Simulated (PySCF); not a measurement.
# C2H2: excited-state relaxation, vibronic structure

Aim: compute the excited-state relaxation, vibronic structure of C2H2 (`C#C`).

Programs: PySCF 2.14.0, with routines of our own; each step states its level. All values are computed. Atoms count from 0.

## 1. The starting structure

4 atoms, charge 0, multiplicity 1; geometry from: GFN2-xTB.

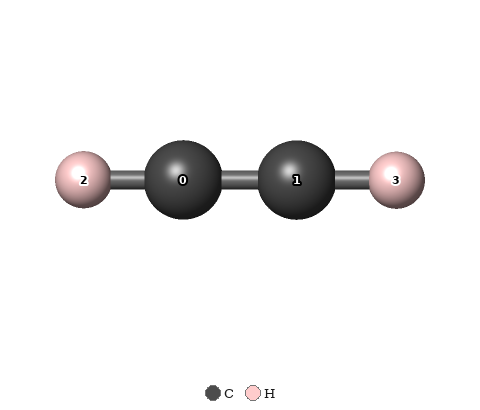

The starting geometry (carbon dark grey, hydrogen pink).

## 2. Optimising the geometry at PBE/6-31+G*

The job: settings as JSON, then the geometry in Å.

```
{"job": {"xc": "PBE", "basis": "6-31+G*", "grid": 1, "kind": "geom"}, "charge": 0, "multiplicity": 1}
C      0.539611    -0.005575     0.577130
C     -0.534464     0.007856     0.056156
H      1.484013    -0.017299     1.035275
H     -1.478926     0.019791    -0.401860
```

Launch:

```
$ OMP_NUM_THREADS=1 python excited_run.py task.json out
```

This one command runs all jobs of the session in turn.

The program printed:

```text
step   0  E = -77.21780235  max force = 0.028478
step   1  E = -77.21993088  max force = 0.004757
step   2  E = -77.21994095  max force = 0.000066
optimisation converged
```

Run time: 1.3 s. Hardware: 1 thread of Arm Neoverse V2, shared host; peak memory 0.23 GiB.

The steps of the relaxation:

```
step  energy from step 0 (eV)  largest force component (eV/Å)
   0                   0.0000                          1.4644
   1                  -0.0579                          0.2446
   2                  -0.0582                          0.0034
```

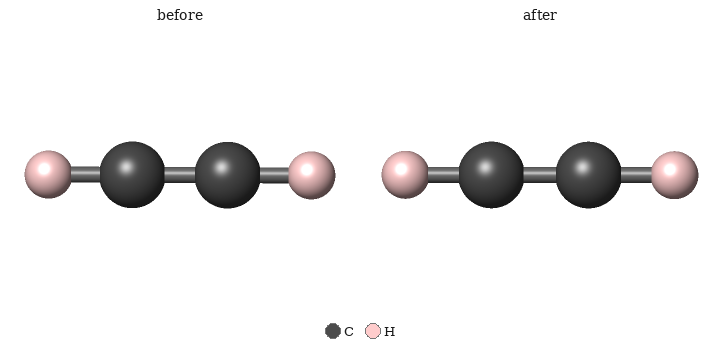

The geometry before (left) and after (right).

Close pairs (by a distance rule), those that changed most:

| bond | before (Å) | after (Å) | change (Å) |
| --- | --- | --- | --- |
| C1–H3 | 1.050 | 1.075 | +0.026 |
| C0–H2 | 1.050 | 1.075 | +0.026 |
| C0–C1 | 1.194 | 1.218 | +0.025 |

The end geometry stands in the next job.

```csv
at the end point,value
point group (found at 0.08 Å tolerance),Dinfh
"rotational constants (GHz, main isotopes)","34.549, 34.549"
dipole moment (D),0.00
```

## 3. Excited-state relaxation: TDDFT PBE/6-31+G*

The job: settings as JSON, then the geometry in Å.

```
{"job": {"kind": "xopt", "state": "S1", "method": "TDDFT", "freq": true, "xc": "PBE", "basis": "6-31+G*", "grid": 1}, "charge": 0, "multiplicity": 1}
C      0.550398    -0.005762     0.581282
C     -0.547134     0.008181     0.052206
H      1.518350    -0.017955     1.049385
H     -1.515101     0.020423    -0.415869
```

With the program's defaults for keys left out, this is: TDDFT PBE/6-31+G* excited-state geometry optimisation, gas phase.

The program printed:

```text
final grid: 15304 points
cycle   1  E = -77.1821201863  dE =  9.155e-02  |g| = 3.610e-01  |ddm| = 2.040e+00
cycle   2  E = -77.1585225948  dE =  2.360e-02  |g| = 4.478e-01  |ddm| = 7.205e-01
cycle   3  E = -77.2198235797  dE = -6.130e-02  |g| = 1.879e-02  |ddm| = 4.121e-01
cycle   4  E = -77.2199399887  dE = -1.164e-04  |g| = 1.987e-03  |ddm| = 3.103e-02
cycle   5  E = -77.2199409485  dE = -9.598e-07  |g| = 1.294e-04  |ddm| = 3.545e-03
cycle   6  E = -77.2199409531  dE = -4.606e-09  |g| = 6.206e-05  |ddm| = 1.955e-04
cycle   7  E = -77.2199409538  dE = -7.352e-10  |g| = 3.388e-05  |ddm| = 7.132e-05
cycle   8  E = -77.2199409541  dE = -3.127e-10  |g| = 3.178e-07  |ddm| = 3.192e-05
converged SCF energy = -77.2199409541

vertical S1 at the ground-state geometry: 6.6890 eV
step    E(state)/Eh    max force   excitation/eV  root
  0     -76.96950586   0.200589     6.8052      1
  1     -76.99369060   0.026144     5.7456      1
  2     -76.99546318   0.019663     5.5886      1
  3     -77.00026346   0.034577     5.3931      1
  4     -77.01400862   0.046883     4.9865      1
  5     -77.03409332   0.040901     4.2174      1
  6     -77.01484806   0.033892     2.1130      1
  7     -77.04336731   0.013829     2.7074      1
  8     -77.04534119   0.005148     2.9013      1
  9     -77.04560655   0.001192     3.0027      1
 10     -77.04561398   0.000734     3.0235      1
 11     -77.04561494   0.000274     3.0298      1
optimisation converged
vertical emission 3.0298 eV, adiabatic 4.7437 eV, Stokes shift 3.6592 eV, reorganisation 1.9453 (excited) and 1.7139 eV (ground)
zero-point change -0.0715 eV, 0-0 energy 4.6722 eV
frequencies of the excited state (cm-1): 835 940 1095 1405 2945 2968
```

Run time: 30 s. Hardware: 1 thread of Arm Neoverse V2, shared host; peak memory 0.25 GiB.

Key values:

| quantity | value |
| --- | --- |
| vertical absorption, S1 | 6.69 eV |
| adiabatic energy, S1 | 4.74 eV |
| vertical emission, S1 | 3.03 eV |
| Stokes shift, S1 | 3.66 eV |
| geometry moved (RMSD), S1 | 0.504 Å |

Bonds of the start that changed most:

| bond | start (Å) | end (Å) |
| --- | --- | --- |
| C0–C1 | 1.218 | 1.383 |
| C0–H2 | 1.075 | 1.110 |
| C1–H3 | 1.075 | 1.110 |

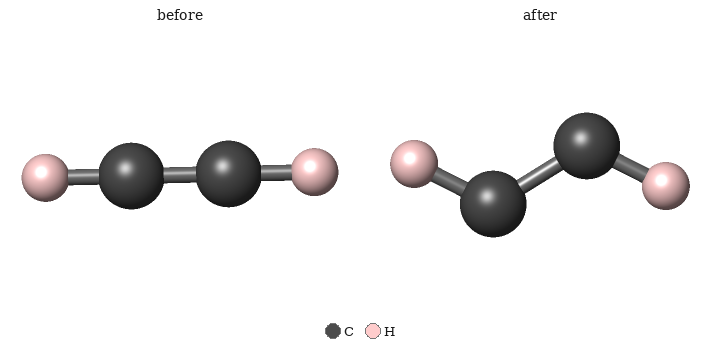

Before and after.

## 4. Excited-state relaxation: UKS PBE/6-31+G*

The job: settings as JSON, then the geometry in Å.

```
{"job": {"kind": "xopt", "state": "T1", "method": "UKS", "freq": true, "xc": "PBE", "basis": "6-31+G*", "grid": 1}, "charge": 0, "multiplicity": 1}
C      0.550398    -0.005762     0.581282
C     -0.547134     0.008181     0.052206
H      1.518350    -0.017955     1.049385
H     -1.515101     0.020423    -0.415869
```

Level: UKS PBE/6-31+G* excited-state geometry optimisation, gas phase.

The program printed:

```text
final grid: 15304 points
cycle   1  E = -77.1821201863  dE =  9.155e-02  |g| = 3.610e-01  |ddm| = 2.040e+00
cycle   2  E = -77.1585225948  dE =  2.360e-02  |g| = 4.478e-01  |ddm| = 7.205e-01
cycle   3  E = -77.2198235797  dE = -6.130e-02  |g| = 1.879e-02  |ddm| = 4.121e-01
cycle   4  E = -77.2199399887  dE = -1.164e-04  |g| = 1.987e-03  |ddm| = 3.103e-02
cycle   5  E = -77.2199409485  dE = -9.598e-07  |g| = 1.294e-04  |ddm| = 3.545e-03
cycle   6  E = -77.2199409531  dE = -4.606e-09  |g| = 6.206e-05  |ddm| = 1.955e-04
cycle   7  E = -77.2199409538  dE = -7.352e-10  |g| = 3.388e-05  |ddm| = 7.132e-05
cycle   8  E = -77.2199409541  dE = -3.127e-10  |g| = 3.178e-07  |ddm| = 3.192e-05
converged SCF energy = -77.2199409541

vertical T1 at the ground-state geometry: 5.5398 eV
step    E(state)/Eh    max force   <S^2>
  0     -77.01121923   0.226831    2.0050
  1     -77.04759461   0.032413    2.0045
  2     -77.05783540   0.035643    2.0034
  3     -77.06838507   0.023965    2.0026
  4     -77.05623059   0.045058    2.0022
  5     -77.07201924   0.010166    2.0022
  6     -77.07288962   0.003184    2.0022
  7     -77.07296554   0.000513    2.0022
  8     -77.07296929   0.000187    2.0022
optimisation converged
vertical emission 2.9543 eV, adiabatic 3.9993 eV, Stokes shift 2.5855 eV, reorganisation 1.5405 (excited) and 1.0450 eV (ground)
zero-point change -0.0554 eV, 0-0 energy 3.9439 eV
frequencies of the excited state (cm-1): 725 864 1060 1577 3100 3122
```

Run time: 16 s. Hardware: 1 thread of Arm Neoverse V2, shared host; peak memory 0.26 GiB.

From this job:

```csv
quantity,value
"vertical gap at the ground-state geometry, T1",5.54 eV
"adiabatic energy, T1",4.00 eV
"vertical gap at the relaxed geometry, T1",2.95 eV
"difference of the two gaps, T1",2.59 eV
"geometry moved (RMSD), T1",0.406 Å
```

Bonds of the start that changed most:

```csv
bond,start (Å),end (Å)
C0–C1,1.218,1.343
C0–H2,1.075,1.096
C1–H3,1.075,1.096
```

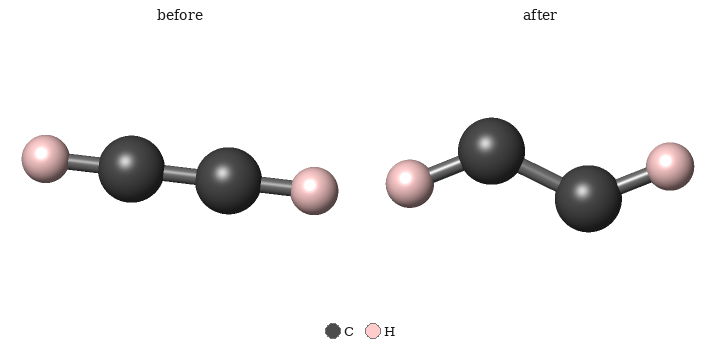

Before and after.

## 5. Excited-state relaxation: TDA PBE/6-31+G*

The job: settings as JSON, then the geometry in Å.

```
{"job": {"kind": "xopt", "state": "T1", "method": "TDA", "xc": "PBE", "basis": "6-31+G*", "grid": 1}, "charge": 0, "multiplicity": 1}
C      0.550398    -0.005762     0.581282
C     -0.547134     0.008181     0.052206
H      1.518350    -0.017955     1.049385
H     -1.515101     0.020423    -0.415869
```

Method: TDA PBE/6-31+G* excited-state geometry optimisation, gas phase.

The program printed:

```text
final grid: 15304 points
cycle   1  E = -77.1821201863  dE =  9.155e-02  |g| = 3.610e-01  |ddm| = 2.040e+00
cycle   2  E = -77.1585225948  dE =  2.360e-02  |g| = 4.478e-01  |ddm| = 7.205e-01
cycle   3  E = -77.2198235797  dE = -6.130e-02  |g| = 1.879e-02  |ddm| = 4.121e-01
cycle   4  E = -77.2199399887  dE = -1.164e-04  |g| = 1.987e-03  |ddm| = 3.103e-02
cycle   5  E = -77.2199409485  dE = -9.598e-07  |g| = 1.294e-04  |ddm| = 3.545e-03
cycle   6  E = -77.2199409531  dE = -4.606e-09  |g| = 6.206e-05  |ddm| = 1.955e-04
cycle   7  E = -77.2199409538  dE = -7.352e-10  |g| = 3.388e-05  |ddm| = 7.132e-05
cycle   8  E = -77.2199409541  dE = -3.127e-10  |g| = 3.178e-07  |ddm| = 3.192e-05
converged SCF energy = -77.2199409541

vertical T1 at the ground-state geometry: 5.2730 eV
step    E(state)/Eh    max force   excitation/eV  root
  0     -77.02099675   0.224051     5.4041      1
  1     -77.04886276   0.036583     4.2590      1
  2     -77.05080083   0.014072     4.0312      1
  3     -77.05659216   0.030824     3.4304      1
  4     -77.06483374   0.025477     3.4875      1
  5     -77.03633763   0.151322     2.5706      1
  6     -77.06840485   0.049407     3.0744      1
  7     -77.07257406   0.012429     3.1615      1
  8     -77.07307395   0.005748     3.0587      1
  9     -77.07318482   0.000993     2.9813      1
 10     -77.07318691   0.000212     2.9796      1
optimisation converged
vertical emission 2.9796 eV, adiabatic 3.9934 eV, Stokes shift 2.2933 eV, reorganisation 1.2796 (excited) and 1.0137 eV (ground)
```

Wall time 7.5 s (1 thread of Arm Neoverse V2, shared host); peak memory 0.27 GiB.

Key values:

```csv
quantity,value
"vertical gap at the ground-state geometry, T1",5.27 eV
"adiabatic energy, T1",3.99 eV
"vertical gap at the relaxed geometry, T1",2.98 eV
"difference of the two gaps, T1",2.29 eV
"geometry moved (RMSD), T1",0.397 Å
```

Bonds of the start that changed most:

```csv
bond,start (Å),end (Å)
C0–C1,1.218,1.344
C0–H2,1.075,1.095
C1–H3,1.075,1.095
```

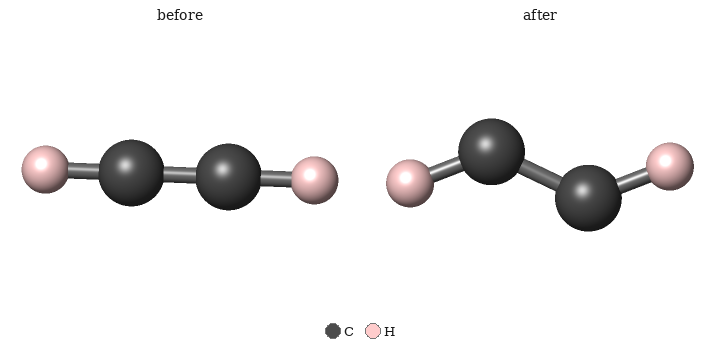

Before and after.

## 6. Vibronic structure: TDDFT PBE/6-31+G*

The job: settings as JSON, then the geometry in Å.

```
{"job": {"kind": "vib", "tda": false, "freq": true, "xc": "PBE", "basis": "6-31+G*", "grid": 1}, "charge": 0, "multiplicity": 1}
C      0.550398    -0.005762     0.581282
C     -0.547134     0.008181     0.052206
H      1.518350    -0.017955     1.049385
H     -1.515101     0.020423    -0.415869
```

With the program's defaults for keys left out, this is: TDDFT PBE/6-31+G* vertical-gradient vibronic structure (displaced harmonic oscillators, Condon), gas phase.

The program printed:

```text
final grid: 15304 points
cycle   1  E = -77.1821201863  dE =  9.155e-02  |g| = 3.610e-01  |ddm| = 2.040e+00
cycle   2  E = -77.1585225948  dE =  2.360e-02  |g| = 4.478e-01  |ddm| = 7.205e-01
cycle   3  E = -77.2198235797  dE = -6.130e-02  |g| = 1.879e-02  |ddm| = 4.121e-01
cycle   4  E = -77.2199399887  dE = -1.164e-04  |g| = 1.987e-03  |ddm| = 3.103e-02
cycle   5  E = -77.2199409485  dE = -9.598e-07  |g| = 1.294e-04  |ddm| = 3.545e-03
cycle   6  E = -77.2199409531  dE = -4.606e-09  |g| = 6.206e-05  |ddm| = 1.955e-04
cycle   7  E = -77.2199409538  dE = -7.352e-10  |g| = 3.388e-05  |ddm| = 7.132e-05
cycle   8  E = -77.2199409541  dE = -3.127e-10  |g| = 3.178e-07  |ddm| = 3.192e-05
converged SCF energy = -77.2199409541

Singlet excitations (eV, f): 6.689 (0.0000)  6.860 (0.0000)  6.860 (0.0000)  7.400 (0.0000)  7.400 (0.0000)  7.456 (0.0763)

State S1  6.6890 eV  f = 0.00000  H->L 0.46, H-1->L+1 0.46
  relaxed dipole 0.000 D, largest gradient of the excitation energy 0.1725 Eh/bohr
  mode    cm-1        S   lambda/meV  Raman
    5   2010.8    1.7283     430.9   1.000
    7   3462.2    0.0882      37.9   0.151
  reorganisation energy 0.4688 eV, total S 1.817, 0-0 6.2202 eV
  absorption maximum 6.470 eV, width 0.760 eV

State S6  7.4563 eV  f = 0.07626  H-1->L+3 0.61, H->L+3 0.39
  relaxed dipole 0.001 D, largest gradient of the excitation energy 0.0548 Eh/bohr
  mode    cm-1        S   lambda/meV  Raman
    5   2010.8    0.2400      59.8   1.000
  reorganisation energy 0.0602 eV, total S 0.241, 0-0 7.3961 eV
  absorption maximum 7.396 eV, width 0.038 eV

State T1  5.2730 eV  f = 0.00000  H->L+1 0.45, H-1->L 0.45
  relaxed dipole 0.000 D, largest gradient of the excitation energy 0.1945 Eh/bohr
  mode    cm-1        S   lambda/meV  Raman
    5   2010.8    2.1551     537.3   1.000
    7   3462.2    0.1214      52.1   0.167
  reorganisation energy 0.5894 eV, total S 2.277, 0-0 4.6836 eV
  absorption maximum 5.182 eV, width 0.530 eV
```

It took 1.1 s on 1 thread of Arm Neoverse V2, shared host; peak memory 0.28 GiB.

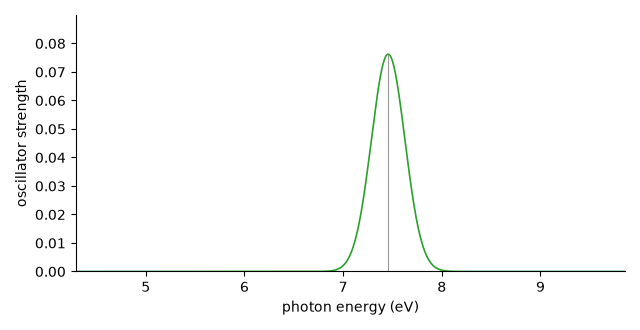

Absorption lines of the singlets. Lines are broadened to a width of 0.40 eV (Gaussian).

## 7. Outcome

```
                                                                                      quantity                     value
                                                                                   point group                     Dinfh
                                                          rotational constants (main isotopes)          34.55, 34.55 GHz
                                           vertical absorption, S1 (step 3, TDDFT PBE/6-31+G*)                   6.69 eV
                                              adiabatic energy, S1 (step 3, TDDFT PBE/6-31+G*)                   4.74 eV
                                             vertical emission, S1 (step 3, TDDFT PBE/6-31+G*)                   3.03 eV
                                                  Stokes shift, S1 (step 3, TDDFT PBE/6-31+G*)                   3.66 eV
                       vertical gap at the ground-state geometry, T1 (step 4, UKS PBE/6-31+G*)                   5.54 eV
                                                adiabatic energy, T1 (step 4, UKS PBE/6-31+G*)                   4.00 eV
                            vertical gap at the relaxed geometry, T1 (step 4, UKS PBE/6-31+G*)                   2.95 eV
                                      difference of the two gaps, T1 (step 4, UKS PBE/6-31+G*)                   2.59 eV
                       vertical gap at the ground-state geometry, T1 (step 5, TDA PBE/6-31+G*)                   5.27 eV
                                                adiabatic energy, T1 (step 5, TDA PBE/6-31+G*)                   3.99 eV
                            vertical gap at the relaxed geometry, T1 (step 5, TDA PBE/6-31+G*)                   2.98 eV
                                      difference of the two gaps, T1 (step 5, TDA PBE/6-31+G*)                   2.29 eV
S1: vertical, reorganisation, 0-0, total S (step 6, TDDFT PBE/6-31+G*, modes from PBE/6-31+G*)  6.69, 0.47, 6.22 eV; 1.8
S6: vertical, reorganisation, 0-0, total S (step 6, TDDFT PBE/6-31+G*, modes from PBE/6-31+G*)  7.46, 0.06, 7.40 eV; 0.2
  T1: vertical, reorganisation, 0-0, total S (step 6, TDA PBE/6-31+G*, modes from PBE/6-31+G*)  5.27, 0.59, 4.68 eV; 2.3
```

In words: The optimisation took 2 steps and gained 0.058 eV; among the bonded pairs, C1–H3 (with another pair as far) changed most, from 1.050 to 1.075 Å. In steps 3, 4, 5 the harmonic model is doubtful. In step 3 (excited-state relaxation), among the bonds C0–C1 changes most, from 1.218 to 1.383 Å. The atoms move far more than that, so angles or torsions carry the main change. In step 4 (excited-state relaxation), among the bonds C0–C1 changes most, from 1.218 to 1.343 Å. In step 5 the followed root changed its leading configuration on relaxing, so start and end values may belong to different states. Where no frequencies were run, the relaxed excited state may be a saddle. In step 5 (excited-state relaxation), among the bonds C0–C1 changes most, from 1.218 to 1.344 Å. The vibronic model keeps the ground-state modes and shifts them along the gradient alone, so it can miss much of the relaxation that a full optimisation finds. ΔSCF (UKS) and response values aren't on one footing and may follow different states, so their differences aren't method errors alone, and singlets and triplets from the two don't rank.
